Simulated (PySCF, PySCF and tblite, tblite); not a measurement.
# C6H10O3: conformers and averaged spectra, part 2 of 3

PySCF and tblite. Atoms count from 0. The steps go on from the part before.

### Step 6. Shieldings, conformer 2: KT2/pcSseg-1 in methanol

Job settings and geometry (Å):

```
{"job": {"xc": "KT2", "basis": "pcSseg-1", "solvent": "methanol", "kind": "nmr", "pop": false}, "charge": 0, "multiplicity": 1}
C      2.909266    -0.500625    -0.970740
O      1.538098    -0.624331    -0.673401
C      1.194083    -0.389094     0.614161
C     -0.056769    -0.153602     0.992082
C     -1.196314    -0.036777     0.024988
C     -2.194969    -1.178149     0.165072
O     -1.929926     1.187644     0.275296
C     -1.354107     2.317686    -0.068911
O     -0.283156     2.467681    -0.579556
H      3.036025    -0.851491    -1.993228
H      3.231730     0.543060    -0.903502
H      3.520055    -1.110803    -0.296404
H      1.999170    -0.438907     1.341282
H     -0.289652    -0.016956     2.035067
H     -0.790164     0.006927    -0.992219
H     -3.011242    -1.050985    -0.540940
H     -2.601534    -1.190852     1.172980
H     -1.693495    -2.121085    -0.031417
H     -2.036901     3.149908     0.186107
```

The log of the run:

```text
coarse grid: 15976 points
cycle   1  E = -467.2581317981  dE =  1.274e+00  |g| = 1.141e+00  |ddm| = 3.826e+00
cycle   2  E = -466.5201944700  dE =  7.379e-01  |g| = 2.199e+00  |ddm| = 2.473e+00
cycle   3  E = -467.4604104346  dE = -9.402e-01  |g| = 4.543e-01  |ddm| = 1.916e+00
cycle   4  E = -467.4987331678  dE = -3.832e-02  |g| = 1.689e-01  |ddm| = 4.000e-01
cycle   5  E = -467.5034990607  dE = -4.766e-03  |g| = 5.390e-02  |ddm| = 1.302e-01
cycle   6  E = -467.5041513069  dE = -6.522e-04  |g| = 9.826e-03  |ddm| = 4.638e-02
cycle   7  E = -467.5041723732  dE = -2.107e-05  |g| = 2.790e-03  |ddm| = 9.065e-03
cycle   8  E = -467.5041739375  dE = -1.564e-06  |g| = 1.045e-03  |ddm| = 2.936e-03
final grid: 154592 points
cycle   9  E = -467.6226579573  dE = -3.298e-04  |g| = 1.614e-02  |ddm| = 6.334e-02
cycle  10  E = -467.6226144653  dE =  4.349e-05  |g| = 2.124e-02  |ddm| = 3.240e-02
cycle  11  E = -467.6227089239  dE = -9.446e-05  |g| = 5.922e-03  |ddm| = 2.127e-02
cycle  12  E = -467.6227163821  dE = -7.458e-06  |g| = 6.909e-04  |ddm| = 4.962e-03
cycle  13  E = -467.6227164519  dE = -6.982e-08  |g| = 4.585e-04  |ddm| = 8.347e-04
cycle  14  E = -467.6227164968  dE = -4.484e-08  |g| = 9.405e-05  |ddm| = 3.138e-04
cycle  15  E = -467.6227164979  dE = -1.113e-09  |g| = 5.253e-05  |ddm| = 9.917e-05
cycle  16  E = -467.6227164984  dE = -5.344e-10  |g| = 1.706e-05  |ddm| = 4.673e-05
converged SCF energy = -467.6227164984

GIAO shielding tensors (ppm)
atom      isotropic    diamagn.    paramagn.     s11        s22        s33       span
  0 C      123.786     244.018    -120.232     90.627     95.796    184.934     94.307
  1 O      226.107     403.635    -177.528    111.292    261.746    305.283    193.991
  2 C       37.329     256.351    -219.021    -40.274     62.068     90.193    130.467
  3 C       80.022     260.357    -180.335     -6.185    107.808    138.443    144.628
  4 C      116.846     252.053    -135.207     82.638    111.752    156.147     73.509
  5 C      163.079     247.588     -84.509    143.465    160.166    185.605     42.140
  6 O       78.010     402.774    -324.765    -78.800    143.699    169.130    247.929
  7 C       28.967     246.299    -217.332    -58.463     69.635     75.729    134.192
  8 O      -66.356     407.504    -473.859   -317.765   -162.890    281.587    599.352
  9 H       27.413      28.312      -0.899     23.865     25.206     33.168      9.302
 10 H       27.650      28.975      -1.325     23.580     25.778     33.592     10.012
 11 H       27.572      27.361       0.211     24.192     25.389     33.135      8.942
 12 H       25.288      32.560      -7.272     22.793     25.794     27.276      4.482
 13 H       27.062      34.699      -7.637     25.726     26.434     29.026      3.300
 14 H       25.718      36.073     -10.356     23.903     24.763     28.487      4.583
 15 H       30.010      29.170       0.840     26.021     27.225     36.783     10.762
 16 H       30.113      30.018       0.095     26.898     28.285     35.156      8.259
 17 H       30.430      30.344       0.086     26.163     29.120     36.007      9.844
 18 H       23.454      25.192      -1.738     18.349     23.274     28.740     10.391
```

Wall time 46 s (1 thread of Intel Xeon at 2.70GHz, shared host); peak memory 0.88 GiB.

This run: HOMO -5.47 eV, LUMO -0.81 eV; dipole 2.35 D.

### Step 7. Single-point energy, conformer 2: B3LYP/def2-SVP in methanol

Changed since step 6:

```diff
@@ -1,2 +1,2 @@
-{"job": {"xc": "KT2", "basis": "pcSseg-1", "solvent": "methanol", "kind": "nmr", "pop": false}, "charge": 0, "multiplicity": 1}
+{"job": {"xc": "B3LYP", "basis": "def2-SVP", "solvent": "methanol", "kind": "sp"}, "charge": 0, "multiplicity": 1}
 C      2.909266    -0.500625    -0.970740
```

The log of the run:

```text
coarse grid: 15976 points
cycle   1  E = -459.6693081327  dE =  1.309e+00  |g| = 1.014e+00  |ddm| = 4.535e+00
cycle   2  E = -459.3144607060  dE =  3.548e-01  |g| = 1.697e+00  |ddm| = 2.173e+00
cycle   3  E = -459.8526231299  dE = -5.382e-01  |g| = 2.661e-01  |ddm| = 1.478e+00
cycle   4  E = -459.8652748604  dE = -1.265e-02  |g| = 9.602e-02  |ddm| = 2.643e-01
cycle   5  E = -459.8668579402  dE = -1.583e-03  |g| = 2.462e-02  |ddm| = 7.831e-02
cycle   6  E = -459.8669926119  dE = -1.347e-04  |g| = 4.798e-03  |ddm| = 2.424e-02
cycle   7  E = -459.8669974183  dE = -4.806e-06  |g| = 1.319e-03  |ddm| = 4.746e-03
final grid: 154592 points
cycle   8  E = -459.9680246466  dE = -4.852e-05  |g| = 7.411e-03  |ddm| = 3.880e-02
cycle   9  E = -459.9680093561  dE =  1.529e-05  |g| = 1.136e-02  |ddm| = 1.539e-02
cycle  10  E = -459.9680366548  dE = -2.730e-05  |g| = 1.633e-03  |ddm| = 9.928e-03
cycle  11  E = -459.9680372446  dE = -5.898e-07  |g| = 2.943e-04  |ddm| = 1.567e-03
cycle  12  E = -459.9680372557  dE = -1.104e-08  |g| = 1.699e-04  |ddm| = 3.342e-04
cycle  13  E = -459.9680372609  dE = -5.269e-09  |g| = 4.017e-05  |ddm| = 1.466e-04
cycle  14  E = -459.9680372612  dE = -3.214e-10  |g| = 1.124e-05  |ddm| = 4.165e-05
converged SCF energy = -459.9680372612
```

Run time: 23 s. Hardware: 1 thread of Intel Xeon at 2.70GHz, shared host; peak memory 0.8 GiB.

In short: HOMO -6.24 eV, LUMO 0.23 eV; dipole 2.34 D.

### Step 8. Shieldings, conformer 3: KT2/pcSseg-1 in methanol

Job settings and geometry (Å):

```
{"job": {"xc": "KT2", "basis": "pcSseg-1", "solvent": "methanol", "kind": "nmr", "pop": false}, "charge": 0, "multiplicity": 1}
C      2.651130     0.893245     0.478016
O      1.346025     0.367665     0.456912
C      1.081891    -0.507596    -0.545731
C     -0.137251    -0.913541    -0.879641
C     -1.433284    -0.469327    -0.260544
C     -1.981327    -1.516198     0.706054
O     -1.305182     0.750683     0.487964
C     -0.906601     1.820383    -0.162467
O     -0.692132     1.924957    -1.335344
H      2.740093     1.458153     1.404238
H      3.402438     0.096310     0.463003
H      2.819354     1.561613    -0.372704
H      1.946949    -0.887506    -1.080785
H     -0.239551    -1.633161    -1.674690
H     -2.154119    -0.289983    -1.072281
H     -2.133274    -2.456542     0.184513
H     -2.925929    -1.179412     1.124181
H     -1.271756    -1.665087     1.515053
H     -0.817276     2.654595     0.556793
```

The log of the run:

```text
coarse grid: 15976 points
cycle   1  E = -467.2575254620  dE =  1.290e+00  |g| = 1.138e+00  |ddm| = 3.847e+00
cycle   2  E = -466.5334726138  dE =  7.241e-01  |g| = 2.181e+00  |ddm| = 2.474e+00
cycle   3  E = -467.4619923535  dE = -9.285e-01  |g| = 4.353e-01  |ddm| = 1.910e+00
cycle   4  E = -467.4970089444  dE = -3.502e-02  |g| = 1.632e-01  |ddm| = 3.867e-01
cycle   5  E = -467.5013803902  dE = -4.371e-03  |g| = 5.147e-02  |ddm| = 1.220e-01
cycle   6  E = -467.5019379147  dE = -5.575e-04  |g| = 1.278e-02  |ddm| = 4.390e-02
cycle   7  E = -467.5019624358  dE = -2.452e-05  |g| = 7.336e-03  |ddm| = 1.457e-02
cycle   8  E = -467.5019753757  dE = -1.294e-05  |g| = 1.623e-03  |ddm| = 7.555e-03
cycle   9  E = -467.5019759173  dE = -5.417e-07  |g| = 5.062e-04  |ddm| = 1.601e-03
final grid: 154592 points
cycle  10  E = -467.6197675662  dE = -3.244e-04  |g| = 1.570e-02  |ddm| = 6.038e-02
cycle  11  E = -467.6197264889  dE =  4.108e-05  |g| = 2.044e-02  |ddm| = 3.168e-02
cycle  12  E = -467.6198164180  dE = -8.993e-05  |g| = 6.317e-03  |ddm| = 2.063e-02
cycle  13  E = -467.6198238671  dE = -7.449e-06  |g| = 9.285e-04  |ddm| = 4.439e-03
cycle  14  E = -467.6198239990  dE = -1.319e-07  |g| = 5.108e-04  |ddm| = 9.514e-04
cycle  15  E = -467.6198240480  dE = -4.902e-08  |g| = 1.040e-04  |ddm| = 3.472e-04
cycle  16  E = -467.6198240494  dE = -1.419e-09  |g| = 5.175e-05  |ddm| = 1.146e-04
cycle  17  E = -467.6198240501  dE = -6.429e-10  |g| = 1.366e-05  |ddm| = 5.511e-05
converged SCF energy = -467.6198240501

GIAO shielding tensors (ppm)
atom      isotropic    diamagn.    paramagn.     s11        s22        s33       span
  0 C      124.024     244.460    -120.436     90.463     96.238    185.371     94.908
  1 O      225.977     404.425    -178.448    118.561    251.730    307.640    189.079
  2 C       41.036     255.195    -214.160    -32.803     68.702     87.208    120.011
  3 C       83.045     261.473    -178.427     -5.027    111.967    142.196    147.223
  4 C      111.028     246.982    -135.953     87.147    106.148    139.789     52.642
  5 C      162.845     248.216     -85.371    148.749    154.824    184.961     36.212
  6 O       95.575     403.518    -307.942    -61.658    166.117    182.267    243.925
  7 C       29.739     249.757    -220.018    -60.049     70.896     78.369    138.418
  8 O      -57.929     405.666    -463.596   -295.690   -165.236    287.138    582.828
  9 H       27.503      29.033      -1.530     23.827     25.257     33.425      9.598
 10 H       27.709      27.967      -0.258     24.164     25.431     33.531      9.367
 11 H       27.889      29.065      -1.176     23.741     26.017     33.910     10.169
 12 H       25.525      32.336      -6.811     22.809     26.378     27.388      4.579
 13 H       27.013      33.667      -6.654     25.188     27.104     28.746      3.558
 14 H       26.379      31.187      -4.808     23.764     25.349     30.024      6.260
 15 H       30.169      28.771       1.398     26.231     28.127     36.148      9.918
 16 H       30.085      28.530       1.555     26.120     27.302     36.833     10.713
 17 H       30.296      31.233      -0.937     26.677     29.636     34.575      7.899
 18 H       23.443      28.739      -5.296     19.362     22.900     28.068      8.706
```

Run time: 57 s. Hardware: 1 thread of Intel Xeon at 2.70GHz, shared host; peak memory 0.93 GiB.

This run: HOMO -5.36 eV, LUMO -0.77 eV; dipole 2.56 D.

### Step 9. Single-point energy, conformer 3: B3LYP/def2-SVP in methanol

Changed since step 8:

```diff
@@ -1,2 +1,2 @@
-{"job": {"xc": "KT2", "basis": "pcSseg-1", "solvent": "methanol", "kind": "nmr", "pop": false}, "charge": 0, "multiplicity": 1}
+{"job": {"xc": "B3LYP", "basis": "def2-SVP", "solvent": "methanol", "kind": "sp"}, "charge": 0, "multiplicity": 1}
 C      2.651130     0.893245     0.478016
```

The log of the run:

```text
coarse grid: 15976 points
cycle   1  E = -459.6658750772  dE =  1.327e+00  |g| = 1.011e+00  |ddm| = 4.545e+00
cycle   2  E = -459.3192925218  dE =  3.466e-01  |g| = 1.683e+00  |ddm| = 2.234e+00
cycle   3  E = -459.8483837833  dE = -5.291e-01  |g| = 2.594e-01  |ddm| = 1.519e+00
cycle   4  E = -459.8603983808  dE = -1.201e-02  |g| = 9.324e-02  |ddm| = 2.641e-01
cycle   5  E = -459.8618618105  dE = -1.463e-03  |g| = 2.395e-02  |ddm| = 7.552e-02
cycle   6  E = -459.8619846706  dE = -1.229e-04  |g| = 5.862e-03  |ddm| = 2.400e-02
cycle   7  E = -459.8619911367  dE = -6.466e-06  |g| = 2.439e-03  |ddm| = 6.658e-03
final grid: 154592 points
cycle   8  E = -459.9627766379  dE = -4.357e-05  |g| = 8.481e-03  |ddm| = 3.381e-02
cycle   9  E = -459.9627499022  dE =  2.674e-05  |g| = 1.387e-02  |ddm| = 1.975e-02
cycle  10  E = -459.9627930283  dE = -4.313e-05  |g| = 1.542e-03  |ddm| = 1.308e-02
cycle  11  E = -459.9627936040  dE = -5.756e-07  |g| = 1.909e-04  |ddm| = 1.640e-03
cycle  12  E = -459.9627936077  dE = -3.732e-09  |g| = 1.373e-04  |ddm| = 2.434e-04
cycle  13  E = -459.9627936111  dE = -3.451e-09  |g| = 3.074e-05  |ddm| = 1.142e-04
cycle  14  E = -459.9627936113  dE = -1.581e-10  |g| = 1.185e-05  |ddm| = 3.326e-05
converged SCF energy = -459.9627936113
```

It took 27 s on 1 thread of Intel Xeon at 2.70GHz, shared host; peak memory 0.79 GiB.

Key values: HOMO -6.13 eV, LUMO 0.30 eV; dipole 2.51 D.

### Step 10. Boltzmann average: properties at KT2/pcSseg-1 in methanol

Job settings and geometry (Å):

```
{"job": {"study": "conf", "smiles": "CO/C=C\\[C@@H](C)OC=O", "search": {"seed": 5911, "n_embed": 200, "ff_keep": 26, "window": 2.0, "nmax": 6, "temps": [200, 250, 298.15, 320, 800], "t_ref": 298.15, "order": 0.001, "w0": 100.0}, "level": {"nmr": {"xc": "KT2", "basis": "pcSseg-1", "solvent": "methanol"}, "sp": {"xc": "B3LYP", "basis": "def2-SVP", "solvent": "methanol"}}, "kind": "conf"}, "charge": 0, "multiplicity": 1}
C      3.205891     0.725286    -0.218430
O      1.842779     0.372528    -0.247722
C      1.344430    -0.155711     0.897047
C      0.061834    -0.464154     1.050520
C     -0.974862    -0.244412    -0.007031
C     -1.583875    -1.558525    -0.490436
O     -2.017354     0.576731     0.575112
C     -2.675966     1.381411    -0.227547
O     -2.525744     1.524963    -1.405653
H      3.451189     1.080136    -1.217589
H      3.394112     1.524477     0.506032
H      3.835491    -0.136647     0.025993
H      2.061056    -0.336006     1.691678
H     -0.279072    -0.891445     1.978056
H     -0.541104     0.301411    -0.851903
H     -2.326668    -1.363126    -1.260213
H     -2.058089    -2.076746     0.339992
H     -0.801532    -2.187839    -0.904931
H     -3.422322     1.936919     0.370125
```

The log of the run:

```text
conformer  sym    E(xTB)   E(DFT)   G(298.15 K)  weight  dipole/D
    1     C1      0.110    0.037    0.000   0.5819    4.351
    2     C1      0.000    0.000    0.203   0.4132    2.341
    3     C1      0.781    2.272    2.822   0.0050    2.513

mean shielding (ppm) by class
class atoms           200 K      250 K   298.15 K      320 K      800 K
  0 C  0             124.08    124.081    124.081    124.081    124.074
  1 O  1            225.444    225.443    225.444    225.445    225.482
  2 C  2             37.087     37.092     37.103     37.109     37.322
  3 C  3             81.893     81.901     81.905     81.907     81.945
  4 C  4            118.329    118.322    118.304    118.293    117.885
  5 C  5            162.175    162.174    162.175    162.176    162.223
  6 O  6             78.984     79.014     79.058     79.084     79.957
  7 C  7             28.917     28.918     28.921     28.922     28.966
  8 O  8            -57.163    -57.136    -57.131    -57.133    -57.288
  9 H  9,10,11        27.55     27.551     27.551     27.551     27.559
 10 H  12            25.256     25.257     25.257     25.258     25.272
 11 H  13            26.923     26.923     26.923     26.923      26.93
 12 H  14            25.472     25.473     25.475     25.476     25.528
 13 H  15,16,17      30.202     30.202     30.202     30.202     30.201
 14 H  18            23.424     23.424     23.424     23.424     23.425
```

The search (ETKDG, MMFF94s, GFN2-xTB) embedded 200 structures, kept 9 distinct ones after the force field and 4 after xTB; 3 were carried on (window 2.0 kcal/mol at the search's own energies). Energies: B3LYP/def2-SVP in methanol with D3(BJ).

The conformers at 298 K:

| no. | group | mirror pair | ΔE xTB | ΔE DFT | ΔG | weight (%) | μ (D) | C0–O1–C2–C3 (°) | C2–C3–C4–O6 (°) | C5–C4–O6–C7 (°) | C4–O6–C7–O8 (°) | A, B, C (GHz) |
| --- | --- | --- | --- | --- | --- | --- | --- | --- | --- | --- | --- | --- |
| 1 | C1 | no | 0.11 | 0.04 | 0.00 | 58.2 | 4.35 | 176 | -124 | -89 | 0 | 2.74, 0.83, 0.74 |
| 2 | C1 | no | 0.00 | 0.00 | 0.20 | 41.3 | 2.34 | 164 | -128 | -166 | 0 | 2.26, 1.10, 0.84 |
| 3 | C1 | no | 0.78 | 2.27 | 2.82 | 0.5 | 2.51 | -167 | 18 | -177 | 4 | 2.17, 1.37, 1.06 |

Energies in kcal/mol. ΔG holds xTB vibrations and rotation, symmetry numbers and mirror pairs.

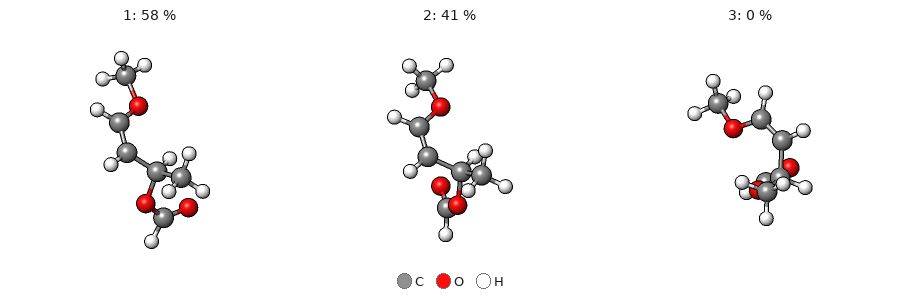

Conformers, most populated first.

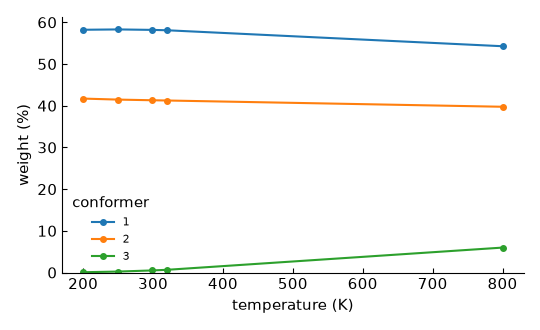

Weights against temperature.

Other ways of weighting, at the same temperature:

| scheme | 1 | 2 | 3 | mean μ (D) |
| --- | --- | --- | --- | --- |
| DFT free energy | 58 | 41 | 0 | 3.51 |
| DFT energy, symmetry counted | 48 | 51 | 1 | 3.31 |
| DFT energy alone | 48 | 51 | 1 | 3.31 |
| xTB energy, symmetry counted | 40 | 48 | 13 | 3.16 |
| xTB free energy | 52 | 42 | 6 | 3.40 |
| lowest conformer only | 100 | 0 | 0 | 4.35 |
| equal weights | 33 | 33 | 33 | 3.07 |
| conformers found from three starts alone | 99 | 0 | 1 | 4.33 |

Shifts against references run at the same level (¹H TMS 31.60, ¹³C TMS 186.5 ppm of shielding), by class of atoms, at 298 K:

| atoms | environment | no. 1 | no. 2 | no. 3 | average |
| --- | --- | --- | --- | --- | --- |
| C7 | ester carbonyl carbon | 157.6 | 157.5 | 156.7 | 157.5 |
| C2 | alkene carbon bearing oxygen | 149.5 | 149.1 | 145.4 | 149.3 |
| C3 | β carbon of an enol-ether or enamine type C=C | 103.2 | 106.4 | 103.4 | 104.5 |
| C4 | allylic sp3 CH bonded to O | 67.1 | 69.6 | 75.4 | 68.1 |
| C0 | methyl carbon bonded to O | 62.2 | 62.7 | 62.4 | 62.4 |
| C5 | methyl carbon | 24.9 | 23.4 | 23.6 | 24.3 |
| H18 | hydrogen on an ester carbonyl carbon | 8.20 | 8.14 | 8.15 | 8.17 |
| H12 | hydrogen on an alkene carbon bearing oxygen | 6.36 | 6.31 | 6.07 | 6.34 |
| H14 | hydrogen on an allylic sp3 CH bonded to O | 6.30 | 5.88 | 5.22 | 6.12 |
| H13 | hydrogen on a β carbon of an enol-ether or enamine type C=C | 4.77 | 4.54 | 4.58 | 4.67 |
| H9, H10, H11 | hydrogen on a methyl carbon bonded to O | 4.04 | 4.05 | 3.90 | 4.05 |
| H15, H16, H17 | hydrogen on a methyl carbon | 1.38 | 1.41 | 1.41 | 1.39 |
| O8 | ester carbonyl oxygen | -50.6 (σ) | -66.4 (σ) | -57.9 (σ) | -57.1 (σ) |
| O6 | ester alkoxy oxygen | 79.7 (σ) | 78.0 (σ) | 95.6 (σ) | 79.1 (σ) |
| O1 | ether oxygen | 225.0 (σ) | 226.1 (σ) | 226.0 (σ) | 225.4 (σ) |

Effective distances for nuclear Overhauser effects, ⟨r⁻⁶⟩^(−1/6) over all pairs of two classes (Å): H12···H13 2.42; H14···H15 2.61; H9···H12 2.64; H13···H15 3.05; H13···H14 3.07; H14···H18 3.55; H12···H14 3.68.

### Step 11. Shieldings, conformer 1: LDA/pcSseg-1

Job settings and geometry (Å):

```
{"job": {"xc": "LDA", "basis": "pcSseg-1", "grid": 1, "kind": "nmr", "pop": false}, "charge": 0, "multiplicity": 1}
C      3.205891     0.725286    -0.218430
O      1.842779     0.372528    -0.247722
C      1.344430    -0.155711     0.897047
C      0.061834    -0.464154     1.050520
C     -0.974862    -0.244412    -0.007031
C     -1.583875    -1.558525    -0.490436
O     -2.017354     0.576731     0.575112
C     -2.675966     1.381411    -0.227547
O     -2.525744     1.524963    -1.405653
H      3.451189     1.080136    -1.217589
H      3.394112     1.524477     0.506032
H      3.835491    -0.136647     0.025993
H      2.061056    -0.336006     1.691678
H     -0.279072    -0.891445     1.978056
H     -0.541104     0.301411    -0.851903
H     -2.326668    -1.363126    -1.260213
H     -2.058089    -2.076746     0.339992
H     -0.801532    -2.187839    -0.904931
H     -3.422322     1.936919     0.370125
```

The log of the run:

```text
final grid: 71344 points
cycle   1  E = -456.2440371401  dE =  1.215e+00  |g| = 1.119e+00  |ddm| = 3.869e+00
cycle   2  E = -455.2783069426  dE =  9.657e-01  |g| = 2.445e+00  |ddm| = 2.888e+00
cycle   3  E = -456.4029676550  dE = -1.125e+00  |g| = 6.438e-01  |ddm| = 2.349e+00
cycle   4  E = -456.4801356637  dE = -7.717e-02  |g| = 2.015e-01  |ddm| = 5.346e-01
cycle   5  E = -456.4859296680  dE = -5.794e-03  |g| = 8.915e-02  |ddm| = 1.755e-01
cycle   6  E = -456.4875366334  dE = -1.607e-03  |g| = 3.098e-02  |ddm| = 8.706e-02
cycle   7  E = -456.4877170096  dE = -1.804e-04  |g| = 1.520e-02  |ddm| = 3.756e-02
cycle   8  E = -456.4877689918  dE = -5.198e-05  |g| = 2.028e-03  |ddm| = 1.273e-02
cycle   9  E = -456.4877698404  dE = -8.486e-07  |g| = 6.939e-04  |ddm| = 2.354e-03
cycle  10  E = -456.4877699436  dE = -1.033e-07  |g| = 1.641e-04  |ddm| = 6.307e-04
cycle  11  E = -456.4877699423  dE =  1.334e-09  |g| = 1.900e-04  |ddm| = 2.504e-04
cycle  12  E = -456.4877699493  dE = -7.029e-09  |g| = 2.237e-05  |ddm| = 1.360e-04
cycle  13  E = -456.4877699494  dE = -7.424e-11  |g| = 1.496e-05  |ddm| = 2.281e-05
converged SCF energy = -456.4877699494

GIAO shielding tensors (ppm)
atom      isotropic    diamagn.    paramagn.     s11        s22        s33       span
  0 C      119.996     243.460    -123.464     83.789     90.934    185.265    101.477
  1 O      224.794     402.895    -178.101     96.859    272.951    304.572    207.713
  2 C       24.566     254.641    -230.075    -58.749     52.620     79.827    138.577
  3 C       66.342     258.196    -191.854    -32.629     94.446    137.208    169.837
  4 C      114.301     250.414    -136.113     69.582    115.348    157.973     88.391
  5 C      159.660     249.552     -89.892    135.795    158.804    184.382     48.587
  6 O       66.599     401.662    -335.064   -103.425    130.949    172.271    275.696
  7 C       17.037     244.990    -227.953    -81.937     63.325     69.724    151.661
  8 O     -108.139     404.661    -512.800   -394.887   -214.876    285.346    680.233
  9 H       27.101      28.110      -1.009     23.301     25.221     32.779      9.478
 10 H       27.378      27.667      -0.289     23.639     25.137     33.359      9.721
 11 H       27.389      27.280       0.108     23.822     25.162     33.182      9.360
 12 H       25.136      31.359      -6.223     22.713     25.019     27.676      4.963
 13 H       26.359      32.744      -6.384     24.962     25.242     28.873      3.911
 14 H       24.684      35.630     -10.946     21.106     24.335     28.611      7.505
 15 H       29.511      30.317      -0.807     24.944     28.334     35.254     10.310
 16 H       30.096      30.188      -0.092     26.973     28.183     35.132      8.158
 17 H       30.339      30.826      -0.487     26.222     28.547     36.248     10.026
 18 H       23.065      24.901      -1.835     18.022     23.092     28.083     10.061
```

Wall time 47 s (1 thread of Intel Xeon at 2.70GHz, shared host); peak memory 0.9 GiB.

In short: HOMO -5.71 eV, LUMO -1.02 eV; dipole 3.74 D.

[end of part 2 of 3]
